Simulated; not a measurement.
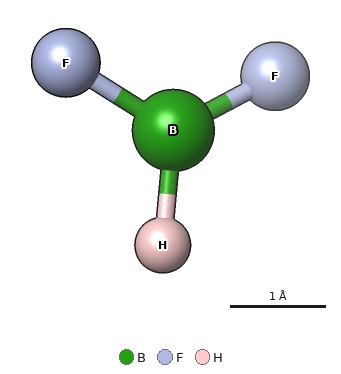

Fig. 1: The starting structure (ball-and-stick view, seen at a tilt).

**Run report: BHF$_{2}$, molecular dynamics (part 1 of 2)**

- system: BHF$_{2}$
- method: RKS B3LYP-D4/def2-TZVP

It belongs to a series of runs on one base structure; here: dynamics from the last frame of an earlier run.

### Input file
```yaml
crystal:
  periodic: [false, false, false]
  atoms:
    - { symbol: B, position_ang: [0.002291, -0.04148, 0.023706] }
    - { symbol: F, position_ang: [0.002872, 0.007387, 1.325967] }
    - { symbol: H, position_ang: [1.020735, 0.124437, -0.613736] }
    - { symbol: F, position_ang: [-1.156134, 0.009613, -0.673081] }
basis:
  gaussian: { orbitals: def2-TZVP }
hamiltonian:
  xc: b3lyp
  dispersion: d4
md:
  timestep: 0.25
  n_steps: 100
  ensemble: nve
  temperature: 1500.0
  initial_velocities: maxwell_boltzmann
  seed: 390403
```

Hardware: 2 threads of AMD EPYC (Zen 5), 32 GiB of memory available, shared host.

Run as:
```bash
dft run input.yaml --threads 2 --pin off --max-ram 3072MiB --backend cpu --events-out ev --progress --plain --runs-dir out
```

### Output
```
Engine: dft, x86_64-unknown-linux-gnu
Functional definition: B3LYP
  parameter a0 = 0.2
  parameter ax = 0.72
  parameter ac = 0.81
  exchange = (1 - a0 - ax)*slater_x + ax*b88_x + a0*exact_x
  correlation = (1 - ac)*vwn_rpa_c + ac*lyp_c
525 factors; their error is unknown
mean field evaluation 1: about -6130.1531 eV, gradient 3.9e1 eV
mean field evaluation 2: about -6127.5468 eV, gradient 6.0e1 eV
mean field evaluation 4: about -6132.1487 eV, gradient 1.0e0 eV
mean field evaluation 8: about -6132.1667 eV, gradient 1.9e-2 eV
mean field -6132.16666914 eV, -225.3529685590 hartree, gradient 7.7e-5 eV, S^2 0.000000; 0 other end points of the search recorded, 0 dependent functions left out
the calculation of the forces begins
reference -6132.16685938 eV, -225.3529755502 hartree; 12, 12 occupied and 87, 87 virtual orbitals, 525 factors
md step     0: t =     0.00 fs  T =  1500.0 K  F+E_penalty+E_count = -6132.21413623 eV  E_kin = 0.387780 eV  conserved = -6131.82635623 eV  (25 SCF iters)
these checks for a lower state are left out or cut short: starts, cluster_reference, orbital_swaps, neighbouring_geometries, increment
525 factors; their error is unknown
mean field evaluation 16: about -6132.1533 eV, gradient 7.3e-4 eV
mean field -6132.16967746 eV, -225.3530791127 hartree, gradient 1.2e-5 eV, S^2 0.000000; 0 other end points of the search recorded, 0 dependent functions left out
the calculation of the forces begins
reference -6132.16986784 eV, -225.3530861090 hartree; 12, 12 occupied and 87, 87 virtual orbitals, 525 factors
md step     1: t =     0.25 fs  T =  1511.9 K  F+E_penalty+E_count = -6132.21720540 eV  E_kin = 0.390853 eV  conserved = -6131.82635245 eV  (30 SCF iters)
[... from here on the SCF iterations and repeated set-up lines of each step are left out, up to the last step ...]
md step     2: t =     0.50 fs  T =  1516.2 K  F+E_penalty+E_count = -6132.21830682 eV  E_kin = 0.391961 eV  conserved = -6131.82634619 eV  (30 SCF iters)
md step     3: t =     0.75 fs  T =  1513.3 K  F+E_penalty+E_count = -6132.21755416 eV  E_kin = 0.391216 eV  conserved = -6131.82633792 eV  (29 SCF iters)
md step     4: t =     1.00 fs  T =  1503.8 K  F+E_penalty+E_count = -6132.21509231 eV  E_kin = 0.388764 eV  conserved = -6131.82632814 eV  (30 SCF iters)
md step     5: t =     1.25 fs  T =  1488.4 K  F+E_penalty+E_count = -6132.21108921 eV  E_kin = 0.384772 eV  conserved = -6131.82631737 eV  (29 SCF iters)
md step     6: t =     1.50 fs  T =  1467.7 K  F+E_penalty+E_count = -6132.20572786 eV  E_kin = 0.379422 eV  conserved = -6131.82630610 eV  (29 SCF iters)
md step     7: t =     1.75 fs  T =  1442.5 K  F+E_penalty+E_count = -6132.19919881 eV  E_kin = 0.372904 eV  conserved = -6131.82629466 eV  (29 SCF iters)
md step     8: t =     2.00 fs  T =  1413.5 K  F+E_penalty+E_count = -6132.19169377 eV  E_kin = 0.365410 eV  conserved = -6131.82628344 eV  (29 SCF iters)
md step     9: t =     2.25 fs  T =  1381.4 K  F+E_penalty+E_count = -6132.18339971 eV  E_kin = 0.357127 eV  conserved = -6131.82627274 eV  (29 SCF iters)
md step    10: t =     2.50 fs  T =  1347.0 K  F+E_penalty+E_count = -6132.17449407 eV  E_kin = 0.348231 eV  conserved = -6131.82626279 eV  (29 SCF iters)
md step    11: t =     2.75 fs  T =  1310.9 K  F+E_penalty+E_count = -6132.16514095 eV  E_kin = 0.338887 eV  conserved = -6131.82625381 eV  (29 SCF iters)
md step    12: t =     3.00 fs  T =  1273.6 K  F+E_penalty+E_count = -6132.15548791 eV  E_kin = 0.329242 eV  conserved = -6131.82624587 eV  (29 SCF iters)
md step    13: t =     3.25 fs  T =  1235.6 K  F+E_penalty+E_count = -6132.14566389 eV  E_kin = 0.319425 eV  conserved = -6131.82623911 eV  (28 SCF iters)
md step    14: t =     3.50 fs  T =  1197.4 K  F+E_penalty+E_count = -6132.13577766 eV  E_kin = 0.309544 eV  conserved = -6131.82623358 eV  (29 SCF iters)
md step    15: t =     3.75 fs  T =  1159.2 K  F+E_penalty+E_count = -6132.12591698 eV  E_kin = 0.299688 eV  conserved = -6131.82622929 eV  (29 SCF iters)
md step    16: t =     4.00 fs  T =  1121.5 K  F+E_penalty+E_count = -6132.11614846 eV  E_kin = 0.289922 eV  conserved = -6131.82622623 eV  (29 SCF iters)
md step    17: t =     4.25 fs  T =  1084.2 K  F+E_penalty+E_count = -6132.10651806 eV  E_kin = 0.280294 eV  conserved = -6131.82622434 eV  (25 SCF iters)
md step    18: t =     4.50 fs  T =  1047.6 K  F+E_penalty+E_count = -6132.09705223 eV  E_kin = 0.270829 eV  conserved = -6131.82622353 eV  (29 SCF iters)
md step    19: t =     4.75 fs  T =  1011.7 K  F+E_penalty+E_count = -6132.08775974 eV  E_kin = 0.261536 eV  conserved = -6131.82622364 eV  (29 SCF iters)
md step    20: t =     5.00 fs  T =   976.4 K  F+E_penalty+E_count = -6132.07863451 eV  E_kin = 0.252410 eV  conserved = -6131.82622445 eV  (29 SCF iters)
md step    21: t =     5.25 fs  T =   941.6 K  F+E_penalty+E_count = -6132.06965906 eV  E_kin = 0.243433 eV  conserved = -6131.82622572 eV  (29 SCF iters)
md step    22: t =     5.50 fs  T =   907.4 K  F+E_penalty+E_count = -6132.06080917 eV  E_kin = 0.234582 eV  conserved = -6131.82622712 eV  (29 SCF iters)
md step    23: t =     5.75 fs  T =   873.6 K  F+E_penalty+E_count = -6132.05205945 eV  E_kin = 0.225831 eV  conserved = -6131.82622825 eV  (29 SCF iters)
md step    24: t =     6.00 fs  T =   840.0 K  F+E_penalty+E_count = -6132.04338992 eV  E_kin = 0.217161 eV  conserved = -6131.82622865 eV  (29 SCF iters)
md step    25: t =     6.25 fs  T =   806.8 K  F+E_penalty+E_count = -6132.03479358 eV  E_kin = 0.208566 eV  conserved = -6131.82622785 eV  (29 SCF iters)
md step    26: t =     6.50 fs  T =   773.9 K  F+E_penalty+E_count = -6132.02628432 eV  E_kin = 0.200059 eV  conserved = -6131.82622527 eV  (28 SCF iters)
md step    27: t =     6.75 fs  T =   741.5 K  F+E_penalty+E_count = -6132.01790533 eV  E_kin = 0.191685 eV  conserved = -6131.82622045 eV  (29 SCF iters)
md step    28: t =     7.00 fs  T =   709.9 K  F+E_penalty+E_count = -6132.00973661 eV  E_kin = 0.183524 eV  conserved = -6131.82621297 eV  (29 SCF iters)
md step    29: t =     7.25 fs  T =   679.6 K  F+E_penalty+E_count = -6132.00190123 eV  E_kin = 0.175699 eV  conserved = -6131.82620257 eV  (29 SCF iters)
md step    30: t =     7.50 fs  T =   651.3 K  F+E_penalty+E_count = -6131.99456899 eV  E_kin = 0.168380 eV  conserved = -6131.82618922 eV  (27 SCF iters)
md step    31: t =     7.75 fs  T =   625.8 K  F+E_penalty+E_count = -6131.98795651 eV  E_kin = 0.161783 eV  conserved = -6131.82617316 eV  (28 SCF iters)
md step    32: t =     8.00 fs  T =   604.1 K  F+E_penalty+E_count = -6131.98232264 eV  E_kin = 0.156168 eV  conserved = -6131.82615500 eV  (28 SCF iters)
md step    33: t =     8.25 fs  T =   587.3 K  F+E_penalty+E_count = -6131.97795837 eV  E_kin = 0.151823 eV  conserved = -6131.82613570 eV  (29 SCF iters)
md step    34: t =     8.50 fs  T =   576.6 K  F+E_penalty+E_count = -6131.97517100 eV  E_kin = 0.149054 eV  conserved = -6131.82611661 eV  (29 SCF iters)
md step    35: t =     8.75 fs  T =   573.1 K  F+E_penalty+E_count = -6131.97426302 eV  E_kin = 0.148164 eV  conserved = -6131.82609930 eV  (25 SCF iters)
md step    36: t =     9.00 fs  T =   578.0 K  F+E_penalty+E_count = -6131.97550681 eV  E_kin = 0.149421 eV  conserved = -6131.82608554 eV  (29 SCF iters)
md step    37: t =     9.25 fs  T =   592.0 K  F+E_penalty+E_count = -6131.97911742 eV  E_kin = 0.153040 eV  conserved = -6131.82607701 eV  (29 SCF iters)
md step    38: t =     9.50 fs  T =   615.6 K  F+E_penalty+E_count = -6131.98522614 eV  E_kin = 0.159151 eV  conserved = -6131.82607520 eV  (29 SCF iters)
md step    39: t =     9.75 fs  T =   649.0 K  F+E_penalty+E_count = -6131.99385808 eV  E_kin = 0.167777 eV  conserved = -6131.82608111 eV  (29 SCF iters)
md step    40: t =    10.00 fs  T =   691.7 K  F+E_penalty+E_count = -6132.00491688 eV  E_kin = 0.178822 eV  conserved = -6131.82609513 eV  (29 SCF iters)
md step    41: t =    10.25 fs  T =   742.9 K  F+E_penalty+E_count = -6132.01817904 eV  E_kin = 0.192062 eV  conserved = -6131.82611696 eV  (29 SCF iters)
md step    42: t =    10.50 fs  T =   801.3 K  F+E_penalty+E_count = -6132.03329913 eV  E_kin = 0.207154 eV  conserved = -6131.82614558 eV  (28 SCF iters)
md step    43: t =    10.75 fs  T =   865.1 K  F+E_penalty+E_count = -6132.04982595 eV  E_kin = 0.223647 eV  conserved = -6131.82617935 eV  (28 SCF iters)
md step    44: t =    11.00 fs  T =   932.3 K  F+E_penalty+E_count = -6132.06722817 eV  E_kin = 0.241012 eV  conserved = -6131.82621622 eV  (28 SCF iters)
md step    45: t =    11.25 fs  T =  1000.6 K  F+E_penalty+E_count = -6132.08492654 eV  E_kin = 0.258673 eV  conserved = -6131.82625391 eV  (28 SCF iters)
md step    46: t =    11.50 fs  T =  1067.8 K  F+E_penalty+E_count = -6132.10232950 eV  E_kin = 0.276039 eV  conserved = -6131.82629017 eV  (28 SCF iters)
md step    47: t =    11.75 fs  T =  1131.6 K  F+E_penalty+E_count = -6132.11886833 eV  E_kin = 0.292545 eV  conserved = -6131.82632296 eV  (28 SCF iters)
md step    48: t =    12.00 fs  T =  1190.2 K  F+E_penalty+E_count = -6132.13402868 eV  E_kin = 0.307678 eV  conserved = -6131.82635067 eV  (29 SCF iters)
md step    49: t =    12.25 fs  T =  1241.7 K  F+E_penalty+E_count = -6132.14737582 eV  E_kin = 0.321004 eV  conserved = -6131.82637220 eV  (29 SCF iters)
md step    50: t =    12.50 fs  T =  1285.0 K  F+E_penalty+E_count = -6132.15857224 eV  E_kin = 0.332185 eV  conserved = -6131.82638695 eV  (30 SCF iters)
md step    51: t =    12.75 fs  T =  1319.0 K  F+E_penalty+E_count = -6132.16738708 eV  E_kin = 0.340992 eV  conserved = -6131.82639483 eV  (30 SCF iters)
md step    52: t =    13.00 fs  T =  1343.4 K  F+E_penalty+E_count = -6132.17369780 eV  E_kin = 0.347302 eV  conserved = -6131.82639615 eV  (29 SCF iters)
md step    53: t =    13.25 fs  T =  1358.1 K  F+E_penalty+E_count = -6132.17748532 eV  E_kin = 0.351094 eV  conserved = -6131.82639162 eV  (25 SCF iters)
md step    54: t =    13.50 fs  T =  1363.3 K  F+E_penalty+E_count = -6132.17882371 eV  E_kin = 0.352442 eV  conserved = -6131.82638205 eV  (29 SCF iters)
md step    55: t =    13.75 fs  T =  1359.7 K  F+E_penalty+E_count = -6132.17786673 eV  E_kin = 0.351498 eV  conserved = -6131.82636852 eV  (28 SCF iters)
md step    56: t =    14.00 fs  T =  1348.0 K  F+E_penalty+E_count = -6132.17483198 eV  E_kin = 0.348480 eV  conserved = -6131.82635203 eV  (28 SCF iters)
md step    57: t =    14.25 fs  T =  1329.3 K  F+E_penalty+E_count = -6132.16998450 eV  E_kin = 0.343651 eV  conserved = -6131.82633359 eV  (29 SCF iters)
md step    58: t =    14.50 fs  T =  1304.8 K  F+E_penalty+E_count = -6132.16362080 eV  E_kin = 0.337307 eV  conserved = -6131.82631413 eV  (29 SCF iters)
md step    59: t =    14.75 fs  T =  1275.6 K  F+E_penalty+E_count = -6132.15605376 eV  E_kin = 0.329759 eV  conserved = -6131.82629449 eV  (29 SCF iters)
md step    60: t =    15.00 fs  T =  1242.9 K  F+E_penalty+E_count = -6132.14759919 eV  E_kin = 0.321324 eV  conserved = -6131.82627539 eV  (29 SCF iters)
md step    61: t =    15.25 fs  T =  1208.1 K  F+E_penalty+E_count = -6132.13856409 eV  E_kin = 0.312307 eV  conserved = -6131.82625746 eV  (29 SCF iters)
md step    62: t =    15.50 fs  T =  1172.0 K  F+E_penalty+E_count = -6132.12923663 eV  E_kin = 0.302995 eV  conserved = -6131.82624119 eV  (29 SCF iters)
md step    63: t =    15.75 fs  T =  1135.9 K  F+E_penalty+E_count = -6132.11987800 eV  E_kin = 0.293651 eV  conserved = -6131.82622698 eV  (29 SCF iters)
md step    64: t =    16.00 fs  T =  1100.5 K  F+E_penalty+E_count = -6132.11071566 eV  E_kin = 0.284501 eV  conserved = -6131.82621513 eV  (29 SCF iters)
md step    65: t =    16.25 fs  T =  1066.6 K  F+E_penalty+E_count = -6132.10193824 eV  E_kin = 0.275732 eV  conserved = -6131.82620589 eV  (29 SCF iters)
md step    66: t =    16.50 fs  T =  1034.7 K  F+E_penalty+E_count = -6132.09369162 eV  E_kin = 0.267492 eV  conserved = -6131.82619941 eV  (29 SCF iters)
md step    67: t =    16.75 fs  T =  1005.3 K  F+E_penalty+E_count = -6132.08607632 eV  E_kin = 0.259881 eV  conserved = -6131.82619579 eV  (29 SCF iters)
md step    68: t =    17.00 fs  T =   978.5 K  F+E_penalty+E_count = -6132.07914590 eV  E_kin = 0.252951 eV  conserved = -6131.82619503 eV  (29 SCF iters)
md step    69: t =    17.25 fs  T =   954.3 K  F+E_penalty+E_count = -6132.07290682 eV  E_kin = 0.246710 eV  conserved = -6131.82619716 eV  (29 SCF iters)
md step    70: t =    17.50 fs  T =   932.7 K  F+E_penalty+E_count = -6132.06731896 eV  E_kin = 0.241117 eV  conserved = -6131.82620204 eV  (29 SCF iters)
md step    71: t =    17.75 fs  T =   913.2 K  F+E_penalty+E_count = -6132.06229791 eV  E_kin = 0.236088 eV  conserved = -6131.82620945 eV  (25 SCF iters)
md step    72: t =    18.00 fs  T =   895.5 K  F+E_penalty+E_count = -6132.05771845 eV  E_kin = 0.231499 eV  conserved = -6131.82621913 eV  (29 SCF iters)
md step    73: t =    18.25 fs  T =   878.8 K  F+E_penalty+E_count = -6132.05341960 eV  E_kin = 0.227189 eV  conserved = -6131.82623064 eV  (29 SCF iters)
md step    74: t =    18.50 fs  T =   862.5 K  F+E_penalty+E_count = -6132.04921161 eV  E_kin = 0.222968 eV  conserved = -6131.82624348 eV  (29 SCF iters)
md step    75: t =    18.75 fs  T =   845.7 K  F+E_penalty+E_count = -6132.04488489 eV  E_kin = 0.218628 eV  conserved = -6131.82625694 eV  (29 SCF iters)
md step    76: t =    19.00 fs  T =   827.6 K  F+E_penalty+E_count = -6132.04022118 eV  E_kin = 0.213951 eV  conserved = -6131.82627025 eV  (29 SCF iters)
md step    77: t =    19.25 fs  T =   807.4 K  F+E_penalty+E_count = -6132.03500689 eV  E_kin = 0.208724 eV  conserved = -6131.82628243 eV  (28 SCF iters)
md step    78: t =    19.50 fs  T =   784.3 K  F+E_penalty+E_count = -6132.02904854 eV  E_kin = 0.202756 eV  conserved = -6131.82629241 eV  (29 SCF iters)
md step    79: t =    19.75 fs  T =   757.7 K  F+E_penalty+E_count = -6132.02218986 eV  E_kin = 0.195891 eV  conserved = -6131.82629909 eV  (28 SCF iters)
md step    80: t =    20.00 fs  T =   727.3 K  F+E_penalty+E_count = -6132.01432964 eV  E_kin = 0.188028 eV  conserved = -6131.82630132 eV  (28 SCF iters)
md step    81: t =    20.25 fs  T =   692.9 K  F+E_penalty+E_count = -6132.00543928 eV  E_kin = 0.179141 eV  conserved = -6131.82629804 eV  (29 SCF iters)
md step    82: t =    20.50 fs  T =   654.8 K  F+E_penalty+E_count = -6131.99557849 eV  E_kin = 0.169290 eV  conserved = -6131.82628850 eV  (29 SCF iters)
md step    83: t =    20.75 fs  T =   613.6 K  F+E_penalty+E_count = -6131.98490679 eV  E_kin = 0.158634 eV  conserved = -6131.82627231 eV  (29 SCF iters)
md step    84: t =    21.00 fs  T =   570.3 K  F+E_penalty+E_count = -6131.97368900 eV  E_kin = 0.147439 eV  conserved = -6131.82624958 eV  (28 SCF iters)
md step    85: t =    21.25 fs  T =   526.3 K  F+E_penalty+E_count = -6131.96229251 eV  E_kin = 0.136071 eV  conserved = -6131.82622108 eV  (29 SCF iters)
md step    86: t =    21.50 fs  T =   483.5 K  F+E_penalty+E_count = -6131.95117463 eV  E_kin = 0.124986 eV  conserved = -6131.82618824 eV  (29 SCF iters)
md step    87: t =    21.75 fs  T =   443.7 K  F+E_penalty+E_count = -6131.94085932 eV  E_kin = 0.114706 eV  conserved = -6131.82615315 eV  (28 SCF iters)
md step    88: t =    22.00 fs  T =   409.2 K  F+E_penalty+E_count = -6131.93190387 eV  E_kin = 0.105785 eV  conserved = -6131.82611844 eV  (28 SCF iters)
md step    89: t =    22.25 fs  T =   382.1 K  F+E_penalty+E_count = -6131.92485744 eV  E_kin = 0.098770 eV  conserved = -6131.82608706 eV  (25 SCF iters)
md step    90: t =    22.50 fs  T =   364.2 K  F+E_penalty+E_count = -6131.92021523 eV  E_kin = 0.094153 eV  conserved = -6131.82606190 eV  (29 SCF iters)
md step    91: t =    22.75 fs  T =   357.1 K  F+E_penalty+E_count = -6131.91837323 eV  E_kin = 0.092328 eV  conserved = -6131.82604551 eV  (29 SCF iters)
```

The B3LYP-D4/def2-TZVP dynamics run behind this (4 atoms in its input) needed 39 s of wall time on 2 threads of AMD EPYC 9R45 (Zen 5). The machine was shared, and the program was a development build.
